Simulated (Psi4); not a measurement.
## Run report: BiH$_{2}$F, excited-state calculation

The run: excited-state calculation of BiH$_{2}$F, SMILES [H][Bi]([H])[F]. Method and program: TDA (B97-3)/def2-SVP, RKS, core potentials def2 (Psi4 1.11).

The geometry comes from this level: GFN2-xTB.

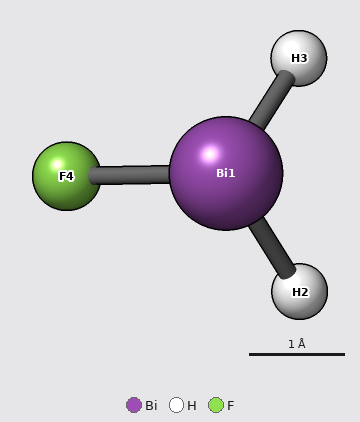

Fig. 1: The structure as given in the input (ball-and-stick view, seen at a tilt; atoms are numbered from 1 in the order of the input). Sticks mark near contacts. Bond lengths as drawn: Bi–F 2.09 Å and Bi–H 1.77 Å.

**Results in brief**

```json
{"quantity": "outcome", "value": "converged"}
{"quantity": "total energy", "value": "−315.582571 hartree"}
{"quantity": "basis functions", "value": "50"}
{"quantity": "HOMO", "value": "−8.00 eV"}
{"quantity": "LUMO", "value": "−1.44 eV"}
{"quantity": "dipole moment", "value": "3.87 D"}
{"quantity": "lowest excitation", "value": "5.02 eV"}
{"quantity": "hardware", "value": "1 thread of AMD EPYC (Zen 5), 16 GiB of memory available, shared host"}
{"quantity": "wall time", "value": "4.8 s"}
{"quantity": "peak memory", "value": "0.33 GiB"}
```

**Notes**

Settings chosen away from the usual ones: level_shift set to 5.0.

**Input file (calc.dat)**
```python
memory 1600 mb

molecule {
  Bi
  H 1 1.768523
  H 1 1.768169 2 87.94325
  F 1 2.086254 3 90.52848 2 -90.47892
  units angstrom
  symmetry c1
}

set {
  basis def2-SVP
  reference rks
  scf_type disk_df
  save_jk true
  level_shift 5.0
  maxiter 60
}

from psi4.driver.procrouting.response.scf_response import tdscf_excitations
e_tot, wfn = energy("b97-3", return_wfn=True)
states = tdscf_excitations(wfn, states=8, tda=True)
```

Launched with:
```bash
psi4 calc.dat calc.out -n 1
```

**The program's output**
```
Psi4 1.11 release

   => Loading Basis Set <=

    Name: DEF2-SVP
    Role: ORBITAL
    Keyword: BASIS

    !!!  WARNING: ECP capability is in beta. Please check occupations closely.  !!!

         ---------------------------------------------------------
                                   SCF
                              RKS Reference
                        1 Threads,   1525 MiB Core
         ---------------------------------------------------------

  ==> Geometry <==

    Molecular point group: c1
    Full point group: C1

    Geometry (in Angstrom), charge = 0, multiplicity = 1:

       Center              X                  Y                   Z               Mass
    ------------   -----------------  -----------------  -----------------  -----------------
         BI          -0.172319043362    -0.006206239689    -0.006531136732   208.980399100000
         H           -0.172319043362    -0.006206239689     1.761991863268     1.007825032230
         H           -0.172319043362     1.760823652350     0.056927300079     1.007825032230
         F            1.913773333146    -0.024810764324    -0.024648003291    18.998403162730

  Running in c1 symmetry.

  Rotational constants: A =      2.68831  B =      0.21362  C =      0.21310 [cm^-1]
  Rotational constants: A =  80593.46747  B =   6404.30890  C =   6388.61087 [MHz]
  Nuclear repulsion =   69.954024332061067

  Charge       = 0
  Multiplicity = 1
  Electrons    = 34
  Nalpha       = 17
  Nbeta        = 17

  ==> Algorithm <==

  SCF Algorithm Type is DISK_DF.
  DIIS enabled.
  MOM disabled.
  Fractional occupation disabled.
  Guess Type is SAD.
  Energy threshold   = 1.00e-06
  Density threshold  = 1.00e-06
  Integral threshold = 1.00e-12

  ==> Primary Basis <==

  Basis Set: DEF2-SVP
    Blend: DEF2-SVP
    Number of shells: 22
    Number of basis functions: 50
    Number of Cartesian functions: 53
    Spherical Harmonics?: true
    Max angular momentum: 2

  Core potential: DEF2-SVP
    Number of shells: 4
    Number of ECP primitives: 18
    Number of ECP core electrons: 60
    Max angular momentum: 3

  ==> DFT Potential <==

   => LibXC <=

    Version 7.1.2

   => Composite Functional: B97-3 <=

    B97-3 Hyb-GGA Exchange-Correlation Functional

    Deriv               =              1
    GGA                 =           TRUE
    Meta                =          FALSE

    Exchange Hybrid     =           TRUE
    MP2 Hybrid          =          FALSE

   => Exchange-Correlation Functionals <=

    1.0000       Becke 97-3

   => Exact (HF) Exchange <=

    0.2693               HF

   => LibXC Density Thresholds  <==

    XC_HYB_GGA_XC_B97_3:  1.00E-14

   => Molecular Quadrature <=

    Radial Scheme          =       TREUTLER
    Pruning Scheme         =           NONE
    Nuclear Scheme         =       TREUTLER

    Blocking Scheme        =         OCTREE
    BS radius alpha        =              1
    Pruning alpha          =              1
    Radial Points          =             75
    Spherical Points       =            302
    Total Points           =          86296
    Total Blocks           =            710
    Max Points             =            256
    Max Functions          =             50
    Weights Tolerance      =       1.00E-15

   => Loading Basis Set <=

    Name: (DEF2-SVP AUX)
    Role: JKFIT
    Keyword: DF_BASIS_SCF

  ==> Integral Setup <==

  ==> DiskDFJK: Density-Fitted J/K Matrices <==

    J tasked:                  Yes
    K tasked:                  Yes
    wK tasked:                  No
    Integrals threads:           1
    Memory [MiB]:             1035
    Algorithm:                Core
    Integral Cache:           NONE
    Schwarz Cutoff:          1E-12
    Fitting Condition:       1E-10

   => Auxiliary Basis Set <=

  Basis Set: (DEF2-SVP AUX)
    Blend: DEF2-UNIVERSAL-JKFIT
    Number of shells: 90
    Number of basis functions: 364
    Number of Cartesian functions: 494
    Spherical Harmonics?: true
    Max angular momentum: 6

  Cached 100.0% of DFT collocation blocks in 0.106 [GiB].

  Minimum eigenvalue in the overlap matrix is 2.1814062425E-02.
  Reciprocal condition number of the overlap matrix is 5.9449396767E-03.
    Using symmetric orthogonalization.

  ==> Pre-Iterations <==

  SCF Guess: Superposition of Atomic Densities via on-the-fly atomic UHF (no occupation information).

   -------------------------
    Irrep   Nso     Nmo
   -------------------------
     A         50      50
   -------------------------
    Total      50      50
   -------------------------

  ==> Iterations <==

                           Total Energy        Delta E     RMS |[F,P]|

   @DF-RKS iter SAD:  -313.42524875549537   -3.13425e+02   0.00000e+00
   @DF-RKS iter   1:  -315.47499140065236   -2.04974e+00   1.00597e-02 ADIIS/DIIS/SHIFT
   @DF-RKS iter   2:  -315.53415263480395   -5.91612e-02   5.54150e-03 ADIIS/DIIS
   @DF-RKS iter   3:  -315.57276573054389   -3.86131e-02   3.13360e-03 ADIIS/DIIS
   @DF-RKS iter   4:  -315.58215631386508   -9.39058e-03   5.62609e-04 ADIIS/DIIS
   @DF-RKS iter   5:  -315.58252618803510   -3.69874e-04   2.21539e-04 ADIIS/DIIS
   @DF-RKS iter   6:  -315.58256972702213   -4.35390e-05   2.67616e-05 DIIS
   @DF-RKS iter   7:  -315.58257084626985   -1.11925e-06   6.73166e-06 DIIS
   @DF-RKS iter   8:  -315.58257091717235   -7.09025e-08   1.42699e-06 DIIS
   @DF-RKS iter   9:  -315.58257092145760   -4.28525e-09   1.87179e-07 DIIS
  Energy and wave function converged.

  ==> Post-Iterations <==

   Electrons on quadrature grid:
      Ntotal   =   34.0000024024 ; deviation = 2.402e-06

    Orbital Energies [Eh]
    ---------------------

    Doubly Occupied:

       1A    -24.726061     2A     -6.067119     3A     -3.788053
       4A     -3.783357     5A     -3.779174     6A     -1.140703
       7A     -1.115331     8A     -1.111303     9A     -1.110452
      10A     -1.105643    11A     -1.062652    12A     -0.638580
      13A     -0.382776    14A     -0.375050    15A     -0.361453
      16A     -0.324444    17A     -0.294015

    Virtual:

      18A     -0.052814    19A      0.001095    20A      0.033983
      21A      0.260276    22A      0.265313    23A      0.304153
      24A      0.316759    25A      0.318328    26A      0.356296
      27A      0.358569    28A      0.443324    29A      0.485787
      30A      0.618157    31A      0.697646    32A      1.282539
      33A      1.288410    34A      1.298542    35A      1.415671
      36A      1.468017    37A      1.495511    38A      1.588954
      39A      1.796675    40A      1.829964    41A      1.865433
      42A      3.176276    43A      3.176401    44A      3.182903
      45A      3.183235    46A      3.230958    47A     21.306970
      48A     21.322901    49A     21.429854    50A     54.562712

    Final Occupation by Irrep:
              A
    DOCC [    17 ]
    NA   [    17 ]
    NB   [    17 ]

  @DF-RKS Final Energy:  -315.58257092145760

   => Energetics <=

    Nuclear Repulsion Energy =             69.9540243320610671
    One-Electron Energy =                -653.7256185658441154
    Two-Electron Energy =                 289.3571111611899482
    DFT Exchange-Correlation Energy =     -21.1680878488644844
    Empirical Dispersion Energy =           0.0000000000000000
    VV10 Nonlocal Energy =                  0.0000000000000000
    Total Energy =                       -315.5825709214576023

Computation Completed

Properties will be evaluated at   0.000000,   0.000000,   0.000000 [a0]

Properties computed using the SCF density matrix

 Multipole Moments:

 ------------------------------------------------------------------------------------
     Multipole            Electronic (a.u.)      Nuclear  (a.u.)        Total (a.u.)
 ------------------------------------------------------------------------------------

 L = 1.  Multiply by 2.5417464519 to convert [e a0] to [Debye]
 Dipole X            :        -25.8932009           24.4076722           -1.4855286
 Dipole Y            :         -2.8580522            2.6240303           -0.2340219
 Dipole Z            :         -2.9779844            2.7341899           -0.2437945
 Magnitude           :                                                    1.5234820

 ------------------------------------------------------------------------------------

	total time  =          1 seconds =       0.02 minutes

******************************************************************************************
**********                               WARNING                                **********
**********       The names of excited state variables changed between 1.5       **********
**********     and 1.6. For a quick solution, remove the symmetry specifier     **********
**********   from the variable name. For full details, see 'Notes on Psivars'   **********
**********                        in the documentation.                         **********
******************************************************************************************

         ---------------------------------------------------------
                         TDSCF excitation energies
         ---------------------------------------------------------

  ==> Options <==

     Residual threshold  : 1.0000e-04
     Initial guess       : denominators
     Reference           : RHF
     Solver type         : TDA (Davidson)

  ==> Requested Excitations <==

      8 singlet states with A symmetry

  ==> Seeking the lowest 8 singlet states with A symmetry

                         Generalized Davidson Solver

  ==> Options <==

    Max number of iterations        = 60
    Eigenvector tolerance           = 1.0000e-04
    Max number of expansion vectors = 1600

  => Iterations <=
                           Max[D[value]]     Max[|R|]   # vectors
  DavidsonSolver iter   1:   3.08447e-01  5.21484e-02     32
  DavidsonSolver iter   2:   3.09413e-03  6.06800e-03     40
  DavidsonSolver iter   3:   3.15529e-05  7.09002e-04     48
  DavidsonSolver iter   4:   2.50514e-07  6.75945e-05     56      Converged

******************************************************************************************
**********                               WARNING                                **********
**********  Length-gauge rotatory strengths are **NOT** gauge-origin invariant  **********
******************************************************************************************

                                    Excitation Energy         Total Energy        Oscillator Strength             Rotatory Strength
     #   Sym: GS->ES (Trans)        au              eV              au          au (length)    au (velocity)    au (length)    au (velocity)
    ---- -------------------- --------------- --------------- --------------- --------------- --------------- --------------- ---------------
     1        A->A (1 A)       0.18450         5.02046        -315.39807       0.0181          0.0129         -0.0001          0.0000
     2        A->A (1 A)       0.20376         5.54469        -315.37881       0.0003          0.0125          0.0001         -0.0000
     3        A->A (1 A)       0.24263         6.60237        -315.33994       0.0255          0.0134         -0.0000          0.0000
     4        A->A (1 A)       0.25261         6.87395        -315.32996       0.0186          0.0001         -0.0000         -0.0001
     5        A->A (1 A)       0.26453         7.19823        -315.31804       0.0910          0.0100          0.0005          0.0004
     6        A->A (1 A)       0.27219         7.40662        -315.31038       0.0269          0.0303         -0.0001         -0.0001
     7        A->A (1 A)       0.29235         7.95531        -315.29022       0.1706          0.0945         -0.0001         -0.0001
     8        A->A (1 A)       0.30771         8.37309        -315.27487       0.0003          0.0034         -0.0001         -0.0001

Contributing excitations
Only contributions with abs(coeff) > 1.00e-01 will be printed:

Excited State    1 (1 A):   0.18450 au   246.96 nm f = 0.0181
  Sums of squares: Xssq =  1.000000e+00
     15a  ->  18a    -0.208845 ( 4.362%)
     17a  ->  18a     0.969803 (94.052%)

Excited State    2 (1 A):   0.20376 au   223.61 nm f = 0.0003
  Sums of squares: Xssq =  1.000000e+00
     14a  ->  18a     0.150485 ( 2.265%)
     16a  ->  18a    -0.984725 (96.968%)

Excited State    3 (1 A):   0.24263 au   187.79 nm f = 0.0255
  Sums of squares: Xssq =  1.000000e+00
     13a  ->  18a    -0.293039 ( 8.587%)
     15a  ->  18a     0.928571 (86.225%)
     16a  ->  19a    -0.112994 ( 1.277%)
     17a  ->  18a     0.174914 ( 3.059%)

Excited State    4 (1 A):   0.25261 au   180.37 nm f = 0.0186
  Sums of squares: Xssq =  1.000000e+00
     14a  ->  18a     0.768845 (59.112%)
     16a  ->  18a     0.104161 ( 1.085%)
     16a  ->  20a    -0.185131 ( 3.427%)
     17a  ->  19a    -0.597760 (35.732%)

Excited State    5 (1 A):   0.26453 au   172.24 nm f = 0.0910
  Sums of squares: Xssq =  1.000000e+00
     13a  ->  19a    -0.114872 ( 1.320%)
     14a  ->  18a    -0.610190 (37.233%)
     14a  ->  20a    -0.133875 ( 1.792%)
     15a  ->  19a     0.119491 ( 1.428%)
     16a  ->  18a    -0.108902 ( 1.186%)
     16a  ->  20a    -0.275476 ( 7.589%)
     17a  ->  19a    -0.697703 (48.679%)

Excited State    6 (1 A):   0.27219 au   167.40 nm f = 0.0269
  Sums of squares: Xssq =  1.000000e+00
     13a  ->  18a    -0.144411 ( 2.085%)
     16a  ->  19a     0.655825 (43.011%)
     17a  ->  20a     0.738838 (54.588%)

Excited State    7 (1 A):   0.29235 au   155.85 nm f = 0.1706
  Sums of squares: Xssq =  1.000000e+00
     13a  ->  18a     0.526894 (27.762%)
     14a  ->  19a     0.499639 (24.964%)
     15a  ->  18a     0.126927 ( 1.611%)
     15a  ->  20a    -0.139511 ( 1.946%)
     16a  ->  19a    -0.429663 (18.461%)
     17a  ->  20a     0.486889 (23.706%)

Excited State    8 (1 A):   0.30771 au   148.07 nm f = 0.0003
  Sums of squares: Xssq =  1.000000e+00
     15a  ->  19a     0.903837 (81.692%)
     16a  ->  20a     0.418124 (17.483%)

******************************************************************************************
**********                               WARNING                                **********
**********       The names of excited state variables changed between 1.5       **********
**********     and 1.6. For a quick solution, remove the symmetry specifier     **********
**********   from the variable name. For full details, see 'Notes on Psivars'   **********
**********                        in the documentation.                         **********
******************************************************************************************

    Psi4 run time: 0:00:04.00
```

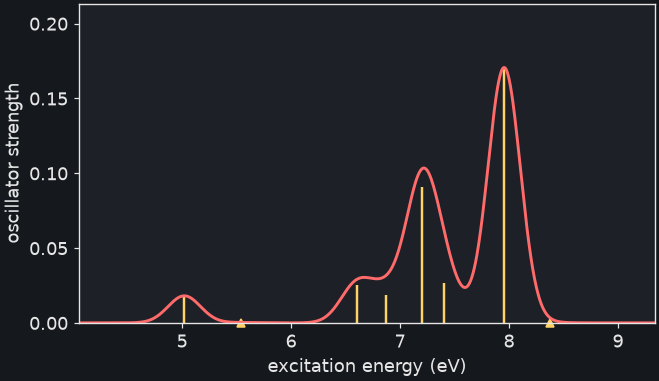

Fig. 2: Computed excitations as sticks (degenerate states added up, dark ones marked on the axis), with a Gaussian envelope of 0.35 eV full width at half maximum, scaled to the tallest. Of the 8 states the lowest lies at 5.02 eV (f = 0.018); the strongest line is at 7.96 eV, or 156 nm (f = 0.171).

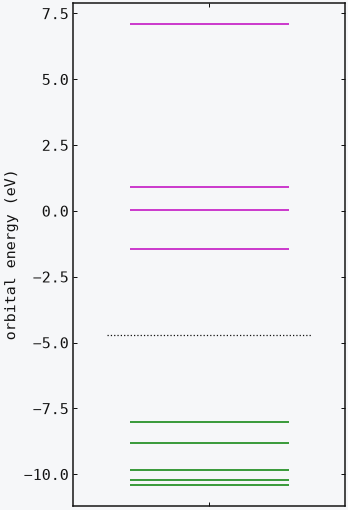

Fig. 3: Orbital energies near the frontier; the dotted line parts filled from empty levels, and levels within 0.02 eV of each other stand side by side. Highest filled −8.00 eV, lowest empty −1.44 eV, 6.56 eV apart.
